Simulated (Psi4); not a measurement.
# Single-point calculation of C2H4N

System: C2H4N, multiplicity 2, SMILES [CH2]C=N.
Method: MP2/def2-TZVPP, UHF (Psi4 1.11).

The geometry was optimised with BP86/6-31G*.

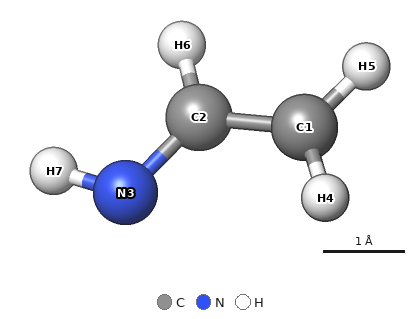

**Figure 1.** The structure as given in the input (ball-and-stick view, seen at a tilt; atoms are numbered from 1 in the order of the input).

## The input (calc.py)
```python
import psi4

psi4.set_memory('1600 MB')
psi4.set_num_threads(1)
psi4.set_output_file('run.log', False)

geom = psi4.geometry("""
0 2
C     -1.59918640     0.69058907    -1.03397310
C      0.56012427     0.20286966     0.44257386
N      1.44485625    -2.13262585     0.66098840
H     -2.54244887    -0.87455580    -2.00152610
H     -2.35883363     2.60144045    -1.23755896
H      1.45089392     1.84655911     1.38754275
H      3.02784014    -2.10473538     1.81434117
units bohr
""")

options = {'basis': 'def2-TZVPP', 'reference': 'uhf', 'num_frozen_docc': 3}
psi4.set_options(options)

e = psi4.energy('mp2')
print(f'total energy {e:.8f} hartree = {e * 27.211386:.5f} eV')
```

Machine: 1 thread of Intel Xeon (Granite Rapids), 64 GiB of memory available, shared host.

Launched with:
```bash
python calc.py
```

## The program's output
```
:18:51:31,61 INFO     [psi4.driver.task_planner:259] PLANNING Atomic:  keywords={'NUM_FROZEN_DOCC': 3, 'REFERENCE': 'UHF', 'function_kwargs': {}}
:18:51:31,63 INFO     [psi4.driver.driver:531] Compute energy(): method=mp2, basis=def2-tzvpp, molecule=default, nre=64.32670088728892

    h
    h
    h

    -----------------------------------------------------------------------

    Memory:     1.5 GiB
    Threads:    1
                ecpint, einsums, f̶o̶r̶t̶e̶, gauxc, gcp, g̶d̶m̶a̶, geometric, g̶p̶u̶_̶d̶f̶c̶c̶,
                i̶n̶t̶e̶g̶r̶a̶t̶o̶r̶x̶x̶, i̶p̶i̶, libefp, m̶d̶i̶, m̶p̶2̶d̶, m̶r̶c̶c̶, ooo,
                o̶p̶e̶n̶f̶e̶r̶m̶i̶o̶n̶p̶s̶i̶4̶, pcmsolver, p̶s̶i̶4̶f̶o̶c̶k̶c̶i̶, p̶s̶i̶x̶a̶s̶,
                p̶y̶e̶i̶n̶s̶u̶m̶s̶, r̶e̶s̶p̶, s̶i̶m̶i̶n̶t̶, s̶n̶s̶m̶p̶2̶,
                v̶2̶r̶d̶m̶_̶c̶a̶s̶s̶c̶f̶

    SCF Algorithm Type (re)set to DF.

   => Loading Basis Set <=

    Name: DEF2-TZVPP
    Role: ORBITAL
    Keyword: BASIS

         ---------------------------------------------------------
                                   SCF
                              UHF Reference
                        1 Threads,   1525 MiB Core
         ---------------------------------------------------------

  ==> Geometry <==

    Molecular point group: c1
    Full point group: C1

    Geometry (in Bohr), charge = 0, multiplicity = 2:

       Center              X                  Y                   Z               Mass
    ------------   -----------------  -----------------  -----------------  -----------------
         C           -1.773753731872     1.110759754946    -1.084445752559    12.000000000000
         C            0.385556938128     0.623040344946     0.392101207441    12.000000000000
         N            1.270288918128    -1.712455165054     0.610515747441    14.003074004430
         H           -2.717016201872    -0.454385115054    -2.051998752559     1.007825032230
         H           -2.533400961872     3.021611134946    -1.288031612559     1.007825032230
         H            1.276326588128     2.266729794946     1.337070097441     1.007825032230
         H            2.853272808128    -1.684564695054     1.763868517441     1.007825032230

  Running in c1 symmetry.

  Rotational constants: A =      2.04631  B =      0.36161  C =      0.30731 [cm^-1]
  Rotational constants: A =  61346.89669  B =  10840.88330  C =   9212.84134 [MHz]
  Nuclear repulsion =   64.326700887288936

  Charge       = 0
  Multiplicity = 2
  Electrons    = 23
  Nalpha       = 12
  Nbeta        = 11

  ==> Algorithm <==

  SCF Algorithm Type is DF.
  DIIS enabled.
  MOM disabled.
  Fractional occupation disabled.
  Guess Type is SAD.
  Energy threshold   = 1.00e-08
  Density threshold  = 1.00e-08
  Integral threshold = 1.00e-12

  ==> Primary Basis <==

  Basis Set: DEF2-TZVPP
    Blend: DEF2-TZVPP
    Number of shells: 57
    Number of basis functions: 149
    Number of Cartesian functions: 168
    Spherical Harmonics?: true
    Max angular momentum: 3

   => Loading Basis Set <=

    Name: (DEF2-TZVPP AUX)
    Role: JKFIT
    Keyword: DF_BASIS_SCF

  ==> Integral Setup <==

  DFHelper Memory: AOs need 0.054 GiB; user supplied 1.118 GiB.
  SCF_SUBTYPE=INCORE selected. In-core MEM_DF algorithm will be used.
  Using in-core AOs.

  ==> MemDFJK: Density-Fitted J/K Matrices <==

    J tasked:                   Yes
    K tasked:                   Yes
    wK tasked:                   No
    Memory [MiB]:              1144
    Algorithm:                 Core
    Schwarz Cutoff:           1E-12
    Mask sparsity (%):       0.9909
    Fitting Condition:        1E-10

   => Auxiliary Basis Set <=

  Basis Set: (DEF2-TZVPP AUX)
    Blend: DEF2-UNIVERSAL-JKFIT
    Number of shells: 99
    Number of basis functions: 299
    Number of Cartesian functions: 351
    Spherical Harmonics?: true
    Max angular momentum: 4

  Minimum eigenvalue in the overlap matrix is 2.4474659029E-04.
  Reciprocal condition number of the overlap matrix is 3.2875673178E-05.
    Using symmetric orthogonalization.

  ==> Pre-Iterations <==

  SCF Guess: Superposition of Atomic Densities via on-the-fly atomic UHF (no occupation information).

   -------------------------
    Irrep   Nso     Nmo
   -------------------------
     A        149     149
   -------------------------
    Total     149     149
   -------------------------

  ==> Iterations <==

                           Total Energy        Delta E     RMS |[F,P]|

   @DF-UHF iter SAD:  -131.53240368926546   -1.31532e+02   0.00000e+00
   @DF-UHF iter   1:  -132.40852913526152   -8.76125e-01   2.64997e-03 DIIS/ADIIS
   @DF-UHF iter   2:  -132.48594949415715   -7.74204e-02   1.43040e-03 DIIS/ADIIS
   @DF-UHF iter   3:  -132.50798377525362   -2.20343e-02   4.04984e-04 DIIS/ADIIS
   @DF-UHF iter   4:  -132.51360086114221   -5.61709e-03   2.54585e-04 DIIS/ADIIS
   @DF-UHF iter   5:  -132.51623524261822   -2.63438e-03   1.63105e-04 DIIS/ADIIS
   @DF-UHF iter   6:  -132.51874010501589   -2.50486e-03   6.56026e-05 DIIS
   @DF-UHF iter   7:  -132.51906573345829   -3.25628e-04   3.00438e-05 DIIS
   @DF-UHF iter   8:  -132.51912665802638   -6.09246e-05   1.61522e-05 DIIS
   @DF-UHF iter   9:  -132.51914876166180   -2.21036e-05   5.55778e-06 DIIS
   @DF-UHF iter  10:  -132.51915126634736   -2.50469e-06   1.96676e-06 DIIS
   @DF-UHF iter  11:  -132.51915146323773   -1.96890e-07   7.79127e-07 DIIS
   @DF-UHF iter  12:  -132.51915149364882   -3.04111e-08   2.37040e-07 DIIS
   @DF-UHF iter  13:  -132.51915149602905   -2.38023e-09   8.32200e-08 DIIS
   @DF-UHF iter  14:  -132.51915149626097   -2.31921e-10   3.82756e-08 DIIS
   @DF-UHF iter  15:  -132.51915149630614   -4.51621e-11   1.32312e-08 DIIS
   @DF-UHF iter  16:  -132.51915149631230   -6.16751e-12   4.14418e-09 DIIS
  Energy and wave function converged.

  ==> Post-Iterations <==

   @Spin Contamination Metric:   2.273030687E-01
   @S^2 Expected:                7.500000000E-01
   @S^2 Observed:                9.773030687E-01
   @S   Expected:                5.000000000E-01
   @S   Observed:                5.000000000E-01

    Orbital Energies [Eh]
    ---------------------

    Alpha Occupied:

       1A    -15.578854     2A    -11.263006     3A    -11.249098
       4A     -1.219833     5A     -1.004692     6A     -0.768214
       7A     -0.692732     8A     -0.587980     9A     -0.563236
      10A     -0.530949    11A     -0.453932    12A     -0.384883

    Alpha Virtual:

      13A      0.146061    14A      0.174817    15A      0.181998
      16A      0.197882    17A      0.222938    18A      0.276052
      19A      0.299914    20A      0.332649    21A      0.343642
      22A      0.401018    23A      0.425576    24A      0.434582
      25A      0.486585    26A      0.542782    27A      0.561913
      28A      0.581352    29A      0.607655    30A      0.622935
      31A      0.626347    32A      0.653531    33A      0.699591
      34A      0.700103    35A      0.792107    36A      0.792800
      37A      0.850925    38A      0.921025    39A      0.946662
      40A      0.987751    41A      1.051844    42A      1.064460
      43A      1.134589    44A      1.172666    45A      1.186796
      46A      1.197619    47A      1.260842    48A      1.333030
      49A      1.348111    50A      1.430703    51A      1.462966
      52A      1.482086    53A      1.498690    54A      1.543519
      55A      1.600980    56A      1.668219    57A      1.682825
      58A      1.726286    59A      1.733932    60A      1.749027
      61A      1.800424    62A      1.805788    63A      1.921742
      64A      1.942230    65A      1.959507    66A      2.067831
      67A      2.243523    68A      2.296053    69A      2.336705
      70A      2.456690    71A      2.474574    72A      2.519224
      73A      2.740073    74A      2.814892    75A      2.872588
      76A      2.959919    77A      2.979318    78A      2.997313
      79A      3.085108    80A      3.099177    81A      3.132709
      82A      3.149592    83A      3.186317    84A      3.196839
      85A      3.263713    86A      3.271600    87A      3.334810
      88A      3.411307    89A      3.444770    90A      3.474683
      91A      3.475553    92A      3.523655    93A      3.557782
      94A      3.577191    95A      3.650908    96A      3.673746
      97A      3.710336    98A      3.786800    99A      3.823078
     100A      3.839664   101A      3.903260   102A      3.962768
     103A      3.973401   104A      4.001292   105A      4.044869
     106A      4.057524   107A      4.097902   108A      4.128110
     109A      4.180298   110A      4.200489   111A      4.256482
     112A      4.277329   113A      4.336731   114A      4.365309
     115A      4.384997   116A      4.406964   117A      4.523950
     118A      4.534341   119A      4.577003   120A      4.739938
     121A      4.800639   122A      4.868238   123A      4.897801
     124A      4.899873   125A      4.965656   126A      5.006474
     127A      5.086949   128A      5.164550   129A      5.199226
     130A      5.284947   131A      5.309532   132A      5.322244
     133A      5.409014   134A      5.539535   135A      5.607289
     136A      5.611492   137A      5.677779   138A      5.753548
     139A      5.791296   140A      5.860662   141A      5.947564
     142A      6.097163   143A      6.364525   144A      6.425196
     145A      6.553192   146A      6.982874   147A     24.090374
     148A     24.398017   149A     33.517250

    Beta Occupied:

       1A    -15.554367     2A    -11.277608     3A    -11.229656
       4A     -1.173153     5A     -0.944583     6A     -0.757148
       7A     -0.685328     8A     -0.577159     9A     -0.551873
      10A     -0.435279    11A     -0.427265

    Beta Virtual:

      12A      0.086351    13A      0.147861    14A      0.188103
      15A      0.199577    16A      0.209582    17A      0.225237
      18A      0.278055    19A      0.299964    20A      0.344784
      21A      0.348103    22A      0.405418    23A      0.441328
      24A      0.463896    25A      0.488545    26A      0.565402
      27A      0.582777    28A      0.616101    29A      0.618662
      30A      0.634916    31A      0.638537    32A      0.656734
      33A      0.704837    34A      0.723450    35A      0.801738
      36A      0.809751    37A      0.855432    38A      0.939071
      39A      0.959375    40A      0.990205    41A      1.063331
      42A      1.067540    43A      1.135903    44A      1.184412
      45A      1.186219    46A      1.202865    47A      1.270709
      48A      1.347624    49A      1.359942    50A      1.432158
      51A      1.466557    52A      1.500338    53A      1.503803
      54A      1.548175    55A      1.606271    56A      1.675275
      57A      1.716745    58A      1.733200    59A      1.744944
      60A      1.759838    61A      1.817238    62A      1.835746
      63A      1.940563    64A      1.948704    65A      1.962155
      66A      2.082736    67A      2.247752    68A      2.299938
      69A      2.348761    70A      2.464588    71A      2.485280
      72A      2.596835    73A      2.754244    74A      2.819047
      75A      2.879529    76A      2.971117    77A      2.980191
      78A      3.003694    79A      3.085614    80A      3.118272
      81A      3.137809    82A      3.158178    83A      3.189230
      84A      3.204462    85A      3.271846    86A      3.274976
      87A      3.345444    88A      3.415675    89A      3.448003
      90A      3.477950    91A      3.480014    92A      3.529463
      93A      3.558252    94A      3.584538    95A      3.651403
      96A      3.684273    97A      3.715441    98A      3.791347
      99A      3.831512   100A      3.843912   101A      3.904108
     102A      3.964406   103A      3.976139   104A      4.004812
     105A      4.053762   106A      4.059638   107A      4.103681
     108A      4.131008   109A      4.185907   110A      4.203875
     111A      4.256243   112A      4.280728   113A      4.338126
     114A      4.370315   115A      4.389869   116A      4.421145
     117A      4.527083   118A      4.541258   119A      4.579599
     120A      4.746340   121A      4.810488   122A      4.887830
     123A      4.908418   124A      4.912459   125A      4.967829
     126A      5.010771   127A      5.124048   128A      5.199492
     129A      5.205128   130A      5.286654   131A      5.328666
     132A      5.342897   133A      5.418525   134A      5.548949
     135A      5.628709   136A      5.634054   137A      5.683292
     138A      5.756282   139A      5.796523   140A      5.865352
     141A      5.967090   142A      6.102158   143A      6.368271
     144A      6.429538   145A      6.558373   146A      6.988050
     147A     24.090663   148A     24.400911   149A     33.531812

    Final Occupation by Irrep:
              A
    DOCC [    11 ]
    SOCC [     1 ]
    NA   [    12 ]
    NB   [    11 ]

  @DF-UHF Final Energy:  -132.51915149631230

   => Energetics <=

    Nuclear Repulsion Energy =             64.3267008872889363
    One-Electron Energy =                -305.7808779470215086
    Two-Electron Energy =                 108.9350255634202540
    Total Energy =                       -132.5191514963123041

  UHF NO Occupations:
  HONO-2 :   10  A 1.9973136
  HONO-1 :   11  A 1.8879452
  HONO-0 :   12  A 1.0000000
  LUNO+0 :   13  A 0.1120548
  LUNO+1 :   14  A 0.0026864
  LUNO+2 :   15  A 0.0017317
  LUNO+3 :   16  A 0.0012528

Computation Completed

Properties will be evaluated at   0.000000,   0.000000,   0.000000 [a0]

Properties computed using the SCF density matrix

 Multipole Moments:

 ------------------------------------------------------------------------------------
     Multipole            Electronic (a.u.)      Nuclear  (a.u.)        Total (a.u.)
 ------------------------------------------------------------------------------------

 L = 1.  Multiply by 2.5417464519 to convert [e a0] to [Debye]
 Dipole X            :          0.6839521           -0.5579761            0.1259760
 Dipole Y            :         -0.8611564            1.5650056            0.7038492
 Dipole Z            :          0.3389003           -0.1195488            0.2193515
 Magnitude           :                                                    0.7479229

 ------------------------------------------------------------------------------------

	total time  =          1 seconds =       0.02 minutes

  //>>>>>>>>>>>>>>>>>>>>>>>>>>>>>>>>>>>//
  //               DFMP2               //
  //<<<<<<<<<<<<<<<<<<<<<<<<<<<<<<<<<<<//

   => Loading Basis Set <=

    Name: (DEF2-TZVPP AUX)
    Role: RIFIT
    Keyword: DF_BASIS_MP2

	 --------------------------------------------------------
	                          DF-MP2
	      2nd-Order Density-Fitted Moller-Plesset Theory
	              UMP2 Wavefunction,   1 Threads

	 --------------------------------------------------------

	 --------------------------------------------------------
	                 NBF =   149, NAUX =   348
	 --------------------------------------------------------
	   CLASS    FOCC     OCC    AOCC    AVIR     VIR    FVIR
	   ALPHA       3      12       9     137     137       0
	    BETA       3      11       8     138     138       0
	 --------------------------------------------------------

	-----------------------------------------------------------
	 ==================> DF-MP2 Energies <====================
	-----------------------------------------------------------
	 Reference Energy          =    -132.5191514963123041 [Eh]
	 Singles Energy            =      -0.0000000000000000 [Eh]
	 Same-Spin Energy          =      -0.1137384517891400 [Eh]
	 Opposite-Spin Energy      =      -0.3701452673400258 [Eh]
	 Correlation Energy        =      -0.4838837191291658 [Eh]
	 Total Energy              =    -133.0030352154414572 [Eh]
	-----------------------------------------------------------
	 ================> DF-SCS-MP2 Energies <==================
	-----------------------------------------------------------
	 SCS Same-Spin Scale       =       0.3333333333333333 [-]
	 SCS Opposite-Spin Scale   =       1.2000000000000000 [-]
	 SCS Same-Spin Energy      =      -0.0379128172630467 [Eh]
	 SCS Opposite-Spin Energy  =      -0.4441743208080310 [Eh]
	 SCS Correlation Energy    =      -0.4820871380710777 [Eh]
	 SCS Total Energy          =    -133.0012386343833839 [Eh]
	-----------------------------------------------------------

	total time  =          0 seconds =       0.00 minutes
```

## Standard output
```
total energy -133.00303522 hartree = -3619.19693 eV
```

## Key numbers

```tsv
quantity	value
outcome	converged
total energy	−133.003035 hartree
SCF energy	−132.519151 hartree
MP2 energy	−133.003035 hartree
correlation energy	−0.483884 hartree
basis functions	149
⟨S²⟩	0.977
wall time	2.3 s
peak memory	0.26 GiB
```

Also noted for this run: spin contaminated. ⟨S²⟩ is 0.98 against 0.75 for a pure state: the solution is spin-contaminated.
